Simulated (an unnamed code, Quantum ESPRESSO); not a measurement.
# Mode couplings of MgTl in the Bh ordering in a second program

Wanted: phonons, linewidths and couplings of MgTl in the Bh ordering from a second program. The first relaxation steps of the session are not shown, so no cell shown is the starting entry, unless a step says so.

Method: DFT PBE, scalar-relativistic, plane waves, PAW, in the first sound run; inputs show where later runs differ, in the unnamed code and Quantum ESPRESSO 7.5.

The structure was built from a prototype and need not be the compound's stable phase.

## (1) The cell after earlier relaxation steps

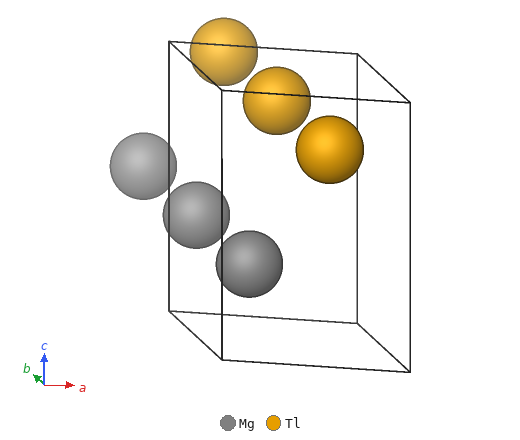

Start, viewed slightly off an axis; magnesium grey, thallium orange. 1×3×1 cells are drawn.

## (2) Tight relaxation

Phonons are second derivatives about the minimum, so the remaining forces must be small: the thresholds are tightened. Earlier relaxation steps are not shown.

input.yaml

```yaml
crystal:
  lattice:
    - [3.4683292442, 3.0121e-06, 0.0]
    - [-1.7341672307, 3.0036597281, 0.0]
    - [0.0, 0.0, 4.9853975589]
  atoms:
    - { symbol: Mg, position: [0.3333333333, 0.6666666667, 0.25] }
    - { symbol: Tl, position: [0.6666666667, 0.3333333333, 0.75] }
kpoints:
  mp_grid: { grid: [12, 12, 6] }
hamiltonian:
  xc: pbe
scf:
  occupations: { method: methfessel_paxton, width: 0.2 }
output:
  forces: true
  stress: true
  eigenvalues: true
relax:
  adjacent_minimum: "off"
  f_tol: 0.001
  max_steps: 60
  cell: { stress_tol: 0.01 }
```

The run is started by

```
$ dft run input.yaml --threads 4 --pin off --max-ram 8192MiB --backend cpu --events-out ev --progress --plain --runs-dir out
```

Numbers of over 12 decimals in the logs are rounded to 6 here.

The program printed:

```text
[the first part of the log is left out]
  E_hartree    = 909.298826
  E_xc         = -259.114228
  E_vxc        = -178.894804  (∫ρ·V_xc dr)
  E_paw        = -10457.431121  (= ΣΔE_a)
  E_vpaw       = -302.533665  (= ΣTr[D̂ρ^β])
  E_aug_tail   = 0.000033  (compensation charges beyond the density's cutoff)
  E_ewald      = -1868.502725
  E_smearing   = 0.000296  (= −TS)
  E_closure    = 0.000000  (closes the sum)
  Σ components = -13367.994059   (vs F -13367.994059, Δ=0.00e0)
--- Forces (eV/Å), atoms counted from 1 ---
  atom   1  Mg     0.00000000    -0.00000000    -0.00000000
  atom   2  Tl    -0.00000000     0.00000000    -0.00000000
  max |Σ_I F_I| component: 1.85e-17 eV/Å
--- Stress (GPa, compression-positive) ---
       -0.001080       0.000000       0.000000
        0.000000      -0.001080       0.000000
        0.000000       0.000000      -0.001947
  P = ⅓ Tr σ = -0.0014 GPa (-0.014 kbar)
--- Band table (eV; the first three rows and the last of 76) ---
  k-point 0: bands = ["-68.1974", "-34.9580", "-34.9452", "-34.9452", "-3.4019", "-3.2640", "-3.2640", "-3.0194", "-3.0194", "-0.9155", "6.4407", "6.9839", "15.8959", "15.8959", "17.9197", "18.2932"]
  k-point 1: bands = ["-68.1974", "-34.9580", "-34.9452", "-34.9452", "-3.3958", "-3.2640", "-3.2640", "-3.0204", "-3.0204", "-0.7877", "4.7898", "9.0005", "16.0828", "16.0828", "17.9144", "18.3097"]
  k-point 2: bands = ["-68.1974", "-34.9580", "-34.9452", "-34.9452", "-3.3839", "-3.2638", "-3.2638", "-3.0225", "-3.0225", "-0.4705", "3.3906", "11.5427", "16.5867", "16.5867", "17.0837", "18.3412"]
  k-point 75: bands = ["-68.1968", "-34.9569", "-34.9514", "-34.9513", "-3.2562", "-3.2373", "-3.1248", "-3.0991", "-3.0395", "3.9105", "7.5198", "7.5588", "8.1065", "9.2078", "9.5490", "18.6632"]
--- Relaxed structure (3 steps of the walk, 3 accepted, 1 SCFs on fresh bases) ---
  F+E_penalty+E_count = -13367.99405866 eV   max|allowed force component| = 8.095e-18 eV/Å   (the final SCF, on the basis selected at the relaxed cell)
  cell:  # Å, volume = 51.9262 Å³
    - [3.465702, 3.0098446524374783e-6, 0]
    - [-1.732854, 3.001385, 0]
    - [0, 0, 4.991987]
  atoms:
    - { symbol: Mg, position: [0.333333, 0.666667, 0.250000] }
    - { symbol: Tl, position: [0.666667, 0.333333, 0.75] }
```

It took 5.8 s on 4 threads of Arm Neoverse V1, shared host; peak memory 0.41 GiB; 22 s of CPU time.

Relaxation path:

```tsv
step	energy less that of the first step (eV)	largest force component (eV/Å)	pressure (GPa)	volume (Å³)
1	0.0000	0.0000	-0.01	51.94
2	0.0000	0.0000	0.00	51.93
3	0.0000	0.0000	0.00	51.93
4	0.0000	0.0000	0.00	51.93
```

The log counts 1 steps on a newly chosen plane-wave basis, not all of them marked here; energy and pressure can jump at such steps.

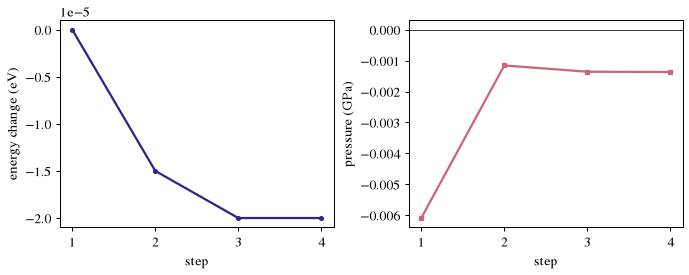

Energy and pressure along the relaxation.

```tsv
conventional cell, symmetrised	before	after	change
a (Å)	3.468	3.466	-0.1 %
b (Å)	3.468	3.466	-0.1 %
c (Å)	4.985	4.992	+0.1 %
volume (Å³/atom)	25.97	25.96	-0.0 %
```

The relaxed structure:

```xyz
2
Lattice="3.4657 0.0000 0.0000 -1.7329 3.0014 0.0000 0.0000 0.0000 4.9920" Properties=species:S:1:pos:R:3 pbc="T T T"
Mg    0.0000    2.0009    1.2480
Tl    1.7329    1.0005    3.7440
```

Numbers from this step:

```
pressure          : -0.001369 GPa
volume per atom   : 25.96 Å³
metallic on mesh  : yes
gap on the k-mesh : 0 eV
```

The largest force is now zero by symmetry and the largest stress component 0.0019 GPa.

## (3) Second program, ground state

ph.x needs a tightly converged ground state on the same k mesh; the cell is that of the step before.

This step: DFT PBE, scalar-relativistic, plane waves, GBRV ultrasoft pseudopotentials (Quantum ESPRESSO 7.5).

pw.in

```
 &control
    calculation='scf',
    prefix='x',
    outdir='./tmp',
    pseudo_dir='./pseudo',
    tprnfor=.true.,
    tstress=.true.,
 /
 &system
    ibrav=0,
    nat=2,
    ntyp=2,
    ecutwfc=52.0,
    ecutrho=416.0,
    occupations='smearing',
    smearing='fd',
    degauss=0.00734986,
    nbnd=21,
 /
 &electrons
    conv_thr=1.0d-11,
    mixing_beta=0.5,
 /
ATOMIC_SPECIES
 Mg     24.3050  Mg.upf
 Tl    204.3800  Tl.upf
CELL_PARAMETERS angstrom
     3.465702475    0.000003010    0.000000000
    -1.732853844    3.001384880    0.000000000
     0.000000000    0.000000000    4.991987394
ATOMIC_POSITIONS crystal
 Mg     0.333333333   0.666666667   0.250000000
 Tl     0.666666667   0.333333333   0.750000000
K_POINTS automatic
 8 8 4 0 0 0
```

The run is started by

```
$ OMP_NUM_THREADS=1 mpirun -n 4 pw.x -nk 4 -in pw.in > pw.x.log
```

The program printed:

```text
Program PWSCF v.7.5

     This program is part of the open-source Quantum ESPRESSO suite
     for quantum simulation of materials; please cite
         "P. Giannozzi et al., J. Phys.:Condens. Matter 21 395502 (2009);
         "P. Giannozzi et al., J. Phys.:Condens. Matter 29 465901 (2017);
         "P. Giannozzi et al., J. Chem. Phys. 152 154105 (2020);
     in publications or presentations arising from this work. More details at

     Message from routine setup:
     using ibrav=0 with symmetry is DISCOURAGED, use correct ibrav instead

     G-vector sticks info
     --------------------
     sticks:   dense  smooth     PW     G-vecs:    dense   smooth      PW
     Sum        1237     613    187                50233    17743    2945

     Using Slab Decomposition

     bravais-lattice index     =            0
     lattice parameter (alat)  =       6.5492  a.u.
     unit-cell volume          =     350.4155 (a.u.)^3
     number of atoms/cell      =            2
     number of atomic types    =            2
     number of electrons       =        23.00
     number of Kohn-Sham states=           21
     kinetic-energy cutoff     =      52.0000  Ry
     charge density cutoff     =     416.0000  Ry
     scf convergence threshold =      1.0E-11
     mixing beta               =       0.5000
     number of iterations used =            8  plain     mixing
     Exchange-correlation= SLA  PW   PBE  PBE
                           (   1   4   3   4   0   0   0)

     celldm(1)=   6.549229  celldm(2)=   0.000000  celldm(3)=   0.000000
     celldm(4)=   0.000000  celldm(5)=   0.000000  celldm(6)=   0.000000

     crystal axes: (cart. coord. in units of alat)
               a(1) = (   1.000000   0.000001   0.000000 )
               a(2) = (  -0.500001   0.866025   0.000000 )
               a(3) = (   0.000000   0.000000   1.440397 )

     reciprocal axes: (cart. coord. in units 2 pi/alat)
               b(1) = (  0.999999  0.577351 -0.000000 )
               b(2) = ( -0.000001  1.154701  0.000000 )
               b(3) = (  0.000000 -0.000000  0.694253 )

     PseudoPot. # 1 for Mg read from file:
     ./pseudo/Mg.upf
     Pseudo is Ultrasoft, Zval = 10.0
     Using radial grid of  821 points,  7 beta functions with:
                l(1) =   0
                l(2) =   0
                l(3) =   0
                l(4) =   1
                l(5) =   1
                l(6) =   2
                l(7) =   2
     Q(r) pseudized with  8 coefficients,  rinner =    1.200   1.200   1.200
                                                       1.200   1.200

     PseudoPot. # 2 for Tl read from file:
     ./pseudo/Tl.upf
     Pseudo is Ultrasoft + core correction, Zval = 13.0
     Using radial grid of  899 points,  6 beta functions with:
                l(1) =   0
                l(2) =   0
                l(3) =   1
                l(4) =   1
                l(5) =   2
                l(6) =   2
     Q(r) pseudized with  6 coefficients,  rinner =    1.100   1.100   1.100
                                                       1.100   1.100

     atomic species   valence    mass     pseudopotential
     Mg               10.00    24.30500     Mg( 1.00)
     Tl               13.00   204.38000     Tl( 1.00)

      6 Sym. Ops. (no inversion) found ( 3 have fractional translation)

   Cartesian axes

     site n.     atom                  positions (alat units)
         1        Mg     tau(   1) = (  -0.0000005   0.5773503   0.3600992  )
         2        Tl     tau(   2) = (   0.4999997   0.2886756   1.0802977  )

     number of k points=    36  Fermi-Dirac smearing, width (Ry)=  0.0073
                       cart. coord. in units 2pi/alat
        k(    1) = (   0.0000000   0.0000000   0.0000000), wk =   0.0078125
        k(    2) = (   0.0000000   0.0000000   0.1735633), wk =   0.0156250
        k(    3) = (   0.0000000   0.0000000  -0.3471265), wk =   0.0078125
        k(    4) = (  -0.0000001   0.1443376   0.0000000), wk =   0.0468750
        k(    5) = (  -0.0000001   0.1443376   0.1735633), wk =   0.0937500
        k(    6) = (  -0.0000001   0.1443376  -0.3471265), wk =   0.0468750
        k(    7) = (  -0.0000003   0.2886751   0.0000000), wk =   0.0468750
        k(    8) = (  -0.0000003   0.2886751   0.1735633), wk =   0.0937500
        k(    9) = (  -0.0000003   0.2886751  -0.3471265), wk =   0.0468750
        k(   10) = (  -0.0000004   0.4330127   0.0000000), wk =   0.0468750
        k(   11) = (  -0.0000004   0.4330127   0.1735633), wk =   0.0937500
        k(   12) = (  -0.0000004   0.4330127  -0.3471265), wk =   0.0468750
        k(   13) = (   0.0000005  -0.5773503   0.0000000), wk =   0.0234375
        k(   14) = (   0.0000005  -0.5773503   0.1735633), wk =   0.0468750
        k(   15) = (   0.0000005  -0.5773503  -0.3471265), wk =   0.0234375
        k(   16) = (   0.1249998   0.2165065   0.0000000), wk =   0.0468750
[...]
k(   29) = (   0.1250003  -0.3608438   0.1735633), wk =   0.0937500
        k(   30) = (   0.1250003  -0.3608438  -0.3471265), wk =   0.0468750
        k(   31) = (   0.2499996   0.4330129   0.0000000), wk =   0.0468750
        k(   32) = (   0.2499996   0.4330129   0.1735633), wk =   0.0937500
        k(   33) = (   0.2499996   0.4330129  -0.3471265), wk =   0.0468750
        k(   34) = (   0.2499995   0.5773505   0.0000000), wk =   0.0468750
        k(   35) = (   0.2499995   0.5773505   0.1735633), wk =   0.0937500
        k(   36) = (   0.2499995   0.5773505  -0.3471265), wk =   0.0468750

     Dense  grid:    50233 G-vectors     FFT dimensions: (  45,  45,  64)

     Smooth grid:    17743 G-vectors     FFT dimensions: (  32,  32,  48)

     Check: negative core charge=   -0.000001

     Initial potential from superposition of free atoms

     starting charge      22.6949, renormalised to      23.0000

     negative rho (up, down):  5.152E-02 0.000E+00
     Starting wfcs are   14 randomized atomic wfcs +    7 random wfcs

     Self-consistent Calculation

     iteration #  1     ecut=    52.00 Ry     beta= 0.50
     Davidson diagonalization with overlap
     ethr =  1.00E-02,  avg # of iterations =  6.9

     Threshold (ethr) on eigenvalues was too large:
     Diagonalizing with lowered threshold

     Davidson diagonalization with overlap
     ethr =  3.86E-04,  avg # of iterations =  2.1

     negative rho (up, down):  5.086E-02 0.000E+00

     total energy              =    -270.28080627 Ry
     estimated scf accuracy    <       0.09161178 Ry

     iteration #  2     ecut=    52.00 Ry     beta= 0.50
[...]
negative rho (up, down):  5.192E-02 0.000E+00

     total energy              =    -270.29487763 Ry
     estimated scf accuracy    <          1.1E-10 Ry

     iteration # 10     ecut=    52.00 Ry     beta= 0.50
     Davidson diagonalization with overlap
     ethr =  4.79E-13,  avg # of iterations =  2.9

     negative rho (up, down):  5.192E-02 0.000E+00

     total energy              =    -270.29487763 Ry
     estimated scf accuracy    <          2.2E-11 Ry

     iteration # 11     ecut=    52.00 Ry     beta= 0.50
     Davidson diagonalization with overlap
     ethr =  1.00E-13,  avg # of iterations =  2.1

     negative rho (up, down):  5.192E-02 0.000E+00

     End of self-consistent calculation

          k = 0.0000 0.0000 0.0000 (  2235 PWs)   bands (ev):

   -68.0909 -34.8654 -34.8492 -34.8492  -3.3317  -3.2003  -3.2003  -2.9504
    -2.9504  -0.8537   6.5166   7.0696  15.9699  15.9699  18.0121  18.4010
    18.4010  19.3429  21.6913  21.6913  21.9566

          k = 0.0000 0.0000 0.1736 (  2218 PWs)   bands (ev):

   -68.0909 -34.8654 -34.8492 -34.8492  -3.3199  -3.2002  -3.2002  -2.9524
    -2.9524  -0.5821   4.0983  10.3233  16.3757  16.3757  17.8435  18.4357
    18.4357  19.2591  20.2413  20.2413  20.2851

          k = 0.0000 0.0000-0.3471 (  2242 PWs)   bands (ev):

   -68.0909 -34.8654 -34.8492 -34.8492  -3.3086  -3.2000  -3.2000  -2.9545
    -2.9545  -0.2044   2.9011  13.8883  15.0627  17.0606  17.0606  18.4503
    18.4503  18.9499  18.9499  19.0355  19.5266

          k =-0.0000 0.1443 0.0000 (  2219 PWs)   bands (ev):

   -68.0908 -34.8652 -34.8504 -34.8495  -3.2946  -3.2084  -3.1381  -2.9986
    -2.9602  -0.5824   6.8301   7.2914  13.4320  14.9908  16.7391  19.3752
    19.4226  19.5693  20.2959  21.2435  21.3236

          k =-0.0000 0.1443 0.1736 (  2236 PWs)   bands (ev):

   -68.0908 -34.8653 -34.8504 -34.8495  -3.2840  -3.2049  -3.1380  -3.0035
    -2.9623  -0.3153   4.3883  10.5570  13.8058  15.3851  16.6936  17.4074
    18.5169  19.1911  19.7283  20.4905  21.2632

          k =-0.0000 0.1443-0.3471 (  2228 PWs)   bands (ev):

   -68.0908 -34.8653 -34.8504 -34.8495  -3.2745  -3.2006  -3.1378  -3.0083
    -2.9644   0.0532   3.2033  14.1047  14.2157  15.6319  15.7311  16.1490
    17.2203  17.9044  18.3644  20.6322  22.0671

          k =-0.0000 0.2887 0.0000 (  2219 PWs)   bands (ev):

   -68.0906 -34.8649 -34.8535 -34.8503  -3.3310  -3.1196  -3.1100  -2.9836
    -2.9835   0.2584   7.7202   7.9064  10.1356  13.6812  15.4530  16.6048
    16.6428  19.4866  20.3037  20.7109  21.5630

          k =-0.0000 0.2887 0.1736 (  2223 PWs)   bands (ev):

   -68.0906 -34.8649 -34.8535 -34.8503  -3.3286  -3.1217  -3.1008  -2.9859
    -2.9834   0.5140   5.2259  10.1764  11.5167  13.9113  14.0586  16.0834
    17.5637  18.3038  19.6543  20.9145  22.6825

          k =-0.0000 0.2887-0.3471 (  2240 PWs)   bands (ev):

[...]
16.2041  16.8412  17.7443  22.9835  22.9911

          k =-0.0000 0.4330 0.0000 (  2225 PWs)   bands (ev):

[...]
15.4387  18.6893  19.4163  20.2738  21.6613

          k =-0.0000 0.4330 0.1736 (  2219 PWs)   bands (ev):

[...]
16.7889  16.8704  18.3752  21.9772  22.5552

          k =-0.0000 0.4330-0.3471 (  2208 PWs)   bands (ev):

[...]
16.3053  16.9664  17.6768  20.9340  22.0523

          k = 0.0000-0.5774 0.0000 (  2218 PWs)   bands (ev):

[...]
15.1828  18.3995  19.1177  20.1214  21.5986

          k = 0.0000-0.5774 0.1736 (  2214 PWs)   bands (ev):

[...]
15.6660  16.6327  18.0441  22.3579  23.1500

          k = 0.0000-0.5774-0.3471 (  2204 PWs)   bands (ev):

[...]
16.4377  17.7533  18.0970  19.7569  20.8481

          k = 0.1250 0.2165 0.0000 (  2233 PWs)   bands (ev):

[...]
18.0732  18.6660  18.9270  19.3907  22.9140

          k = 0.1250 0.2165 0.1736 (  2233 PWs)   bands (ev):

[...]
k = 0.1250 0.2165-0.3471 (  2226 PWs)   bands (ev):

[...]
k = 0.1250 0.3608 0.0000 (  2217 PWs)   bands (ev):

[...]
k = 0.1250 0.3608 0.1736 (  2223 PWs)   bands (ev):

[...]
k = 0.1250 0.3608-0.3471 (  2224 PWs)   bands (ev):

[...]
k = 0.1250 0.5052 0.0000 (  2222 PWs)   bands (ev):

[...]
k = 0.1250 0.5052 0.1736 (  2199 PWs)   bands (ev):

[...]
k = 0.1250 0.5052-0.3471 (  2212 PWs)   bands (ev):

[...]
k = 0.1250-0.5052 0.0000 (  2222 PWs)   bands (ev):

[...]
k = 0.1250-0.5052 0.1736 (  2199 PWs)   bands (ev):

[...]
k = 0.1250-0.5052-0.3471 (  2212 PWs)   bands (ev):

[...]
k = 0.1250-0.3608 0.0000 (  2217 PWs)   bands (ev):

[...]
k = 0.1250-0.3608 0.1736 (  2223 PWs)   bands (ev):

[...]
18.0266  18.3699  20.0288  21.0696  21.5818

          k = 0.1250-0.3608-0.3471 (  2224 PWs)   bands (ev):

[...]
16.5769  18.8860  19.4514  22.0361  22.0847

          k = 0.2500 0.4330 0.0000 (  2204 PWs)   bands (ev):

[...]
14.9919  15.5241  20.7394  21.0746  25.2262

          k = 0.2500 0.4330 0.1736 (  2210 PWs)   bands (ev):

[...]
17.3813  18.1793  20.9455  21.1432  23.1915

          k = 0.2500 0.4330-0.3471 (  2220 PWs)   bands (ev):

   -68.0904 -34.8644 -34.8563 -34.8530  -3.2215  -3.2034  -3.0868  -3.0618
    -2.8619   2.9299   6.1731   7.9786   9.9753  10.2463  11.0363  17.4746
    17.5714  20.8865  20.9060  21.5195  21.5894

          k = 0.2500 0.5774 0.0000 (  2202 PWs)   bands (ev):

   -68.0903 -34.8642 -34.8564 -34.8541  -3.1993  -3.1795  -3.1138  -2.9931
    -2.9476   3.3513   6.1217   8.0089  10.7548  11.5603  12.2799  13.1414
    14.3370  14.9889  20.6929  23.9933  24.6483

          k = 0.2500 0.5774 0.1736 (  2213 PWs)   bands (ev):

   -68.0903 -34.8643 -34.8564 -34.8541  -3.2098  -3.1772  -3.1200  -2.9741
    -2.9463   3.5509   6.4880   8.2249   8.6328  10.2579  11.8780  14.8413
    16.0187  17.6758  20.9037  23.6993  23.8166

          k = 0.2500 0.5774-0.3471 (  2216 PWs)   bands (ev):

   -68.0903 -34.8643 -34.8564 -34.8541  -3.2201  -3.1748  -3.1262  -2.9553
    -2.9447   3.8123   7.0865   7.3317   8.9205   9.1248  10.5322  18.4842
    18.5802  19.6227  20.3488  21.2741  21.7385

     the Fermi energy is     8.3974 ev

!    total energy              =    -270.29487763 Ry
     estimated scf accuracy    <          6.7E-13 Ry
     smearing contrib. (-TS)   =      -0.00128819 Ry
     internal energy E=F+TS    =    -270.29358944 Ry

     The total energy is F=E-TS. E is the sum of the following terms:
     one-electron contribution =    -125.57342978 Ry
     hartree contribution      =      71.58821587 Ry
     xc contribution           =     -78.97595824 Ry
     ewald contribution        =    -137.33241729 Ry

     convergence has been achieved in  11 iterations

     negative rho (up, down):  5.192E-02 0.000E+00

     Forces acting on atoms (cartesian axes, Ry/au):

     atom    1 type  1   force =     0.00000000    0.00000000    0.00000000
     atom    2 type  2   force =     0.00000000    0.00000000    0.00000000

     Total force =     0.000000     Total SCF correction =     0.000000

     Computing stress (Cartesian axis) and pressure

     negative rho (up, down):  5.192E-02 0.000E+00
          total   stress  (Ry/bohr**3)                   (kbar)     P=        2.28
  -0.00001589   0.00000000   0.00000000           -2.34        0.00        0.00
   0.00000000  -0.00001589   0.00000000            0.00       -2.34        0.00
   0.00000000   0.00000000   0.00007832            0.00        0.00       11.52

     Writing all to output data dir ./tmp/x.save/ :
     XML data file, charge density, pseudopotentials, collected wavefunctions

   JOB DONE.
```

Numbers from this step:

| Item | Value |
| --- | --- |
| pressure | 0.2280 GPa |

With these potentials, mesh and smearing the cell is at 0.23 GPa.

[end of part 1 of 3]

[Logs are printed without paths, hosts, clocks, repeated set-up lines and the standing remarks that a program may print on its own settings, such as how far it seeks lower states.]

[Hosts, paths, dates, database ids (printed as entryN), source tags and the programs' standing remarks are cut or masked in the printed files.]
